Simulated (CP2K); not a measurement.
# C2H2BrO+ (SMILES [O+]#CCBr): levels of theory compared

Wanted: a comparison of 3 runs (AM1, PDG, GFN0-xTB) of C2H2BrO+. 

The calculation is run with CP2K 2026.2.

3 further runs of the same task are left out: 1 that didn't finish, 2 set aside as unsound or not needed.

**1. The molecule**

The species is C2H2BrO+ (6 atoms), meant as a singlet with charge +1. SMILES: `[O+]#CCBr`. The shape is that of a GFN2-xTB optimisation.

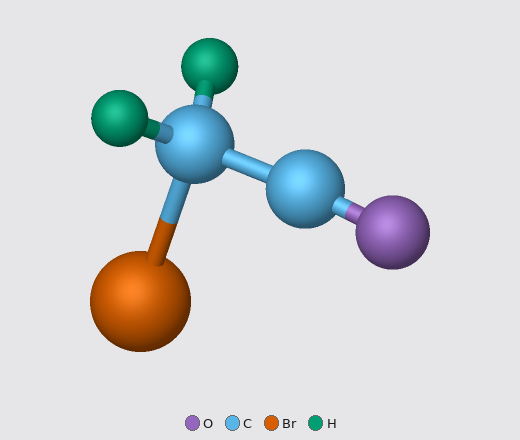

Viewed from a chosen angle; oxygen purple, carbon blue, bromine orange, hydrogen teal.

**2. Energy and forces at AM1 (run 1)**

gas.inp reads:

```
&GLOBAL
    PROJECT_NAME gas
    RUN_TYPE ENERGY_FORCE
    PRINT_LEVEL MEDIUM
&END GLOBAL

&FORCE_EVAL
    METHOD Quickstep
    &DFT
        CHARGE 1
        MULTIPLICITY 1
        &QS
            METHOD AM1
            EPS_DEFAULT 1.0E-12
            &SE
                &COULOMB
                    CUTOFF [angstrom] 50
                    RC_RANGE [angstrom] 0
                &END COULOMB
                &EXCHANGE
                    CUTOFF [angstrom] 50
                    RC_RANGE [angstrom] 0
                &END EXCHANGE
            &END SE
        &END QS
        &POISSON
            PERIODIC NONE
            POISSON_SOLVER ANALYTIC
        &END POISSON
        # self-consistent field
        &SCF
            SCF_GUESS ATOMIC
            EPS_SCF 1.0E-07
            MAX_SCF 80
            ADDED_MOS 8
            &DIAGONALIZATION
                ALGORITHM STANDARD
            &END DIAGONALIZATION
            &MIXING
                METHOD DIRECT_P_MIXING
                ALPHA 0.4
            &END MIXING
        &END SCF
        # extra output
        &PRINT
            &MOMENTS
                PERIODIC F
                REFERENCE COM
                MAX_MOMENT 1
            &END MOMENTS
            &MO ON
                ENERGIES T
                OCCUPATION_NUMBERS T
                NDIGITS 6
                &EACH
                    QS_SCF 0
                &END EACH
                ADD_LAST NUMERIC
            &END MO
            &HIRSHFELD OFF
            &END HIRSHFELD
        &END PRINT
    &END DFT
    # structure
    &SUBSYS
        &CELL
            ABC [angstrom] 12.5 13.1 11.8
            PERIODIC NONE
        &END CELL
        &COORD
            UNIT bohr
            O      0.6866131    -3.5790846     1.3805205
            C      0.5514788    -1.5678302     0.7668698
            C      0.2069628     0.8839950    -0.0972453
            Br    -3.0290042     0.4299883    -2.0718957
            H      1.6955757     1.5508226    -1.3858496
            H     -0.1116261     2.2821089     1.4076003
        &END COORD
        &TOPOLOGY
            &CENTER_COORDINATES
            &END CENTER_COORDINATES
        &END TOPOLOGY
    &END SUBSYS
    &PRINT
        &FORCES ON
        &END FORCES
    &END PRINT
&END FORCE_EVAL
```

Launch:

```sh
$ OMP_NUM_THREADS=1 cp2k.psmp -i gas.inp -o gas.out
```

What it wrote:

```text
CP2K| version string:                                       CP2K version 2026.2
[...]
 GLOBAL| Method name                                                        CP2K
[...]
 GLOBAL| Run type                                                   ENERGY_FORCE
[...]
 *** WARNING in qs_environment.F:2210 :: More added MOs requested than     ***
 *** available. The full set of unoccupied MOs will be used. Use           ***
 *** 'ADDED_MOS -1' to always use all available MOs and to get rid of this ***
[...]
                             - Atoms:                                          6
[...]
                             - Spherical basis functions:                     18
[...]
 Number of electrons:                                                         22
[...]
     1 P_Mix/Diag. 0.40E+00    0.0     0.75303795       -29.6383023032 -2.96E+01
[...]
    19 DIIS/Diag.  0.47E-07    0.0     0.00000004       -34.8314972548 -7.82E-14
  *** SCF run converged in    19 steps ***
  Core-core repulsion energy [eV]:                           1256.62066569046146
  Core Hamiltonian energy [eV]:                             -1505.40934646889991
  Two-electron integral energy [eV]:                        -1398.04912264053382
  Electronic energy [eV]:                                   -2204.43390778916682
  Total energy [eV]:                                         -947.81324209870536
  Atomic reference energy [eV]:                               955.92014466807666
  Heat of formation [kcal/mol]:                               186.94962928151557
[...]
 SE_DIPOLE| Moment [Debye]         -5.30849579       0.87497361      -3.66267340
 SE_DIPOLE| Derivative [a.u.]       0.00000000       0.00000000       0.00000000
 ENERGY| Total FORCE_EVAL ( QS ) energy [hartree]            -34.831497254791024
 FORCES| Atomic forces [hartree/bohr]
 FORCES|   Atom     x               y               z               |f|
 FORCES|      1  1.12977080E-02 -1.14685643E-01  3.73054222E-02   1.21128566E-01
 FORCES|      2  2.34024020E-04  7.78629017E-02 -2.01862841E-02   8.04373812E-02
 FORCES|      3 -4.01684395E-02  7.16069538E-03 -2.79106042E-02   4.94346126E-02
 FORCES|      4  1.77560630E-02  9.68291239E-03  8.95533437E-03   2.21186478E-02
 FORCES|      5  1.33540104E-02  6.79042462E-03 -1.13265687E-02   1.87811240E-02
 FORCES|      6 -2.47336588E-03  1.31887091E-02  1.31627004E-02   1.87967090E-02
 FORCES| Sum    -8.01442246E-16 -6.38378239E-16  5.55111512E-17
 FORCES| Total atomic force                                       1.02611790E-15
[...]
```

Wall time 1.3 s (1 thread of Intel Xeon Platinum 8259CL at 2.50GHz (Skylake/Cascade Lake), shared host); peak memory 0.18 GiB.

**3. Energy and gradient at PDG (run 2)**

molecule.xyz reads:

```xyz
6

O      0.363340    -1.893970     0.730540
C      0.291830    -0.829660     0.405810
C      0.109520     0.467790    -0.051460
Br    -1.602880     0.227540    -1.096400
H      0.897260     0.820660    -0.733360
H     -0.059070     1.207640     0.744870
```

run.inp reads:

```
&GLOBAL
  PROJECT run
  RUN_TYPE ENERGY_FORCE
  PRINT_LEVEL MEDIUM
&END GLOBAL
&FORCE_EVAL
  METHOD Quickstep
  &DFT
    CHARGE 1
    MULTIPLICITY 1
    &QS
      METHOD PDG
      EPS_DEFAULT 1.0E-10
      &SE
        &COULOMB
          CUTOFF [angstrom] 50
          RC_RANGE [angstrom] 0
        &END COULOMB
        &EXCHANGE
          CUTOFF [angstrom] 50
          RC_RANGE [angstrom] 0
        &END EXCHANGE
      &END SE
    &END QS
    &POISSON
      PERIODIC NONE
      POISSON_SOLVER ANALYTIC
    &END POISSON
    &SCF
      SCF_GUESS ATOMIC
      EPS_SCF 1.0E-06
      MAX_SCF 100
      ADDED_MOS 8
      &DIAGONALIZATION
        ALGORITHM STANDARD
      &END DIAGONALIZATION
      &MIXING
        METHOD DIRECT_P_MIXING
        ALPHA 0.4
      &END MIXING
    &END SCF
    &PRINT
      &MOMENTS
        PERIODIC F
        REFERENCE COM
        MAX_MOMENT 1
      &END MOMENTS
      &MO ON
        ENERGIES T
        OCCUPATION_NUMBERS T
        NDIGITS 6
        &EACH
          QS_SCF 0
        &END EACH
        ADD_LAST NUMERIC
      &END MO
      &HIRSHFELD OFF
      &END HIRSHFELD
    &END PRINT
  &END DFT
  &SUBSYS
    &CELL
      ABC [angstrom] 14.5 15.1 13.8
      PERIODIC NONE
    &END CELL
    &TOPOLOGY
      COORD_FILE_NAME molecule.xyz
      COORD_FILE_FORMAT XYZ
      &CENTER_COORDINATES
      &END CENTER_COORDINATES
    &END TOPOLOGY
  &END SUBSYS
  &PRINT
    &FORCES ON
    &END FORCES
  &END PRINT
&END FORCE_EVAL
```

Launch:

```sh
$ OMP_NUM_THREADS=1 cp2k.psmp -i run.inp > run.out 2>&1
```

What it wrote:

```text
CP2K| version string:                                       CP2K version 2026.2
[...]
 GLOBAL| Method name                                                        CP2K
[...]
 GLOBAL| Run type                                                   ENERGY_FORCE
[...]
 *** WARNING in qs_environment.F:2210 :: More added MOs requested than     ***
 *** available. The full set of unoccupied MOs will be used. Use           ***
 *** 'ADDED_MOS -1' to always use all available MOs and to get rid of this ***
[...]
                             - Atoms:                                          6
[...]
                             - Spherical basis functions:                     18
[...]
 Number of electrons:                                                         22
[...]
     1 P_Mix/Diag. 0.40E+00    0.0     0.80265670       -28.5363334601 -2.85E+01
[...]
    21 DIIS/Diag.  0.11E-06    0.0     0.00000023       -33.5048009796 -1.17E-12
  *** SCF run converged in    21 steps ***
  Core-core repulsion energy [eV]:                           1245.70278311272909
  Core Hamiltonian energy [eV]:                             -1452.33190543711066
  Two-electron integral energy [eV]:                        -1410.16575633760340
  Electronic energy [eV]:                                   -2157.41478360591236
  Total energy [eV]:                                         -911.71200049318327
  Atomic reference energy [eV]:                               919.38224266807674
  Heat of formation [kcal/mol]:                               176.88000057054825
[...]
 SE_DIPOLE| Moment [Debye]         -5.04412310       0.97635075      -3.51815817
 SE_DIPOLE| Derivative [a.u.]       0.00000000       0.00000000       0.00000000
 ENERGY| Total FORCE_EVAL ( QS ) energy [hartree]            -33.504800979591494
 FORCES| Atomic forces [hartree/bohr]
 FORCES|   Atom     x               y               z               |f|
 FORCES|      1  6.94010367E-03 -5.54452176E-02  1.89877043E-02   5.90158462E-02
 FORCES|      2  5.09147263E-03  1.50362701E-02 -6.12919017E-04   1.58867298E-02
 FORCES|      3 -3.91244870E-02  1.77834205E-02 -3.00150574E-02   5.24202175E-02
 FORCES|      4  1.76084392E-02  8.76199220E-03  9.10068668E-03   2.16714590E-02
 FORCES|      5  6.26340126E-03  6.31503099E-03 -1.09373580E-03   8.96136540E-03
 FORCES|      6  3.22107028E-03  7.54850372E-03  3.63332124E-03   8.97531199E-03
 FORCES| Sum    -4.78783679E-16  4.30211422E-16 -1.66533454E-16
 FORCES| Total atomic force                                       6.64867709E-16
[...]
```

It took 1.6 s on 1 thread of Intel Xeon Platinum 8259CL at 2.50GHz (Skylake/Cascade Lake), shared host; peak memory 0.19 GiB.

**4. Energy and gradient at GFN0-xTB (run 3)**

calc.inp reads:

```
&GLOBAL
    PROJECT_NAME calc
    RUN_TYPE ENERGY_FORCE
    PRINT_LEVEL MEDIUM
&END GLOBAL
&FORCE_EVAL
    METHOD QS
    &DFT
        CHARGE 1
        MULTIPLICITY 1
        &QS
            METHOD XTB
            EPS_DEFAULT 1.0E-10
            &XTB
                GFN_TYPE 0
                CHECK_ATOMIC_CHARGES F
            &END XTB
        &END QS
        &POISSON
            PERIODIC NONE
            POISSON_SOLVER ANALYTIC
        &END POISSON
        &SCF
            SCF_GUESS ATOMIC
            EPS_SCF 1.0E-06
            MAX_SCF 150
            ADDED_MOS 8
            &DIAGONALIZATION
                ALGORITHM STANDARD
            &END DIAGONALIZATION
            &MIXING
                METHOD DIRECT_P_MIXING
                ALPHA 0.4
            &END MIXING
        &END SCF
        &PRINT
            &MOMENTS
                PERIODIC F
                REFERENCE COM
                MAX_MOMENT 1
            &END MOMENTS
            &MO ON
                ENERGIES T
                OCCUPATION_NUMBERS T
                NDIGITS 6
                &EACH
                    QS_SCF 0
                &END EACH
                ADD_LAST NUMERIC
            &END MO
            &HIRSHFELD OFF
            &END HIRSHFELD
        &END PRINT
    &END DFT
    &SUBSYS
        ! box in angstrom
        &CELL
            ABC [angstrom] 14.5 15.1 13.8
            PERIODIC NONE
        &END CELL
        &COORD
            O      0.363340    -1.893970     0.730540
            C      0.291830    -0.829660     0.405810
            C      0.109520     0.467790    -0.051460
            Br    -1.602880     0.227540    -1.096400
            H      0.897260     0.820660    -0.733360
            H     -0.059070     1.207640     0.744870
        &END COORD
        &TOPOLOGY
            &CENTER_COORDINATES
            &END CENTER_COORDINATES
        &END TOPOLOGY
    &END SUBSYS
    ! extra output
    &PRINT
        &FORCES ON
        &END FORCES
    &END PRINT
&END FORCE_EVAL
```

Launch:

```sh
$ OMP_NUM_THREADS=1 cp2k.psmp calc.inp > calc.out
```

What it wrote:

```text
CP2K| version string:                                       CP2K version 2026.2
[...]
 GLOBAL| Method name                                                        CP2K
[...]
 GLOBAL| Run type                                                   ENERGY_FORCE
[...]
                             - Atoms:                                          6
[...]
                             - Spherical basis functions:                     25
[...]
 Number of electrons:                                                         22
[...]
 TB_DIPOLE| Moment [Debye]          7.08644052      -3.73974506       5.56256272
 TB_DIPOLE| Derivative [a.u.]       0.00000000       0.00000000       0.00000000
[...]
 ENERGY| Total FORCE_EVAL ( QS ) energy [hartree]            -10.461725604156600
 FORCES| Atomic forces [hartree/bohr]
 FORCES|   Atom     x               y               z               |f|
 FORCES|      1 -2.16785215E-03  4.76617388E-02 -1.38794387E-02   4.96888292E-02
 FORCES|      2  9.02971690E-03 -8.00969364E-02  2.68239985E-02   8.49504673E-02
 FORCES|      3 -1.15748734E-02  2.56288222E-02 -1.42388134E-02   3.15207555E-02
 FORCES|      4  7.83577214E-03  4.84083518E-03  3.80309156E-03   9.96476370E-03
 FORCES|      5 -8.35538736E-04  6.90705929E-04 -2.38802538E-03   2.62256837E-03
 FORCES|      6 -2.28722471E-03  1.27483430E-03 -1.20812627E-04   2.62129644E-03
 FORCES| Sum    -1.90819582E-17 -5.25404373E-16 -2.07380771E-16
 FORCES| Total atomic force                                       5.65173124E-16
[...]
```

Run time: 1.6 s. Hardware: 1 thread of Intel Xeon Platinum 8259CL at 2.50GHz (Skylake/Cascade Lake), shared host; peak memory 0.19 GiB.

**5. All runs side by side**

| run | level | SCF convergence threshold | iteration cap | energy (Eh) | HOMO energy (eV) | LUMO energy (eV) | HOMO–LUMO gap (eV) | wall time |
| --- | --- | --- | --- | --- | --- | --- | --- | --- |
| 1 | AM1 | 1e-07 | 80 | -34.831497 | -16.73 | -7.29 | 9.44 | 1.3 s |
| 2 | PDG | 1e-06 | 100 | -33.504801 | -16.33 | -7.37 | 8.96 | 1.6 s |
| 3 | GFN0-xTB | 1e-06 | 150 | -10.461726 | -11.55 | -7.80 | 3.75 | 1.6 s |

**6. What came out**

```
                       quantity         value
            run 3: total energy  -10.46173 Eh
             run 3: HOMO energy     -11.55 eV
             run 3: LUMO energy      -7.80 eV
           run 3: HOMO–LUMO gap       3.75 eV
       run 3: dispersion energy  -2.64 kJ/mol
run 3: largest force on an atom    4.368 eV/Å
```

Force-field and semi-empirical energies have zeros of their own, so their totals don't compare. All runs together took 4.4 s, the longest 1.6 s.
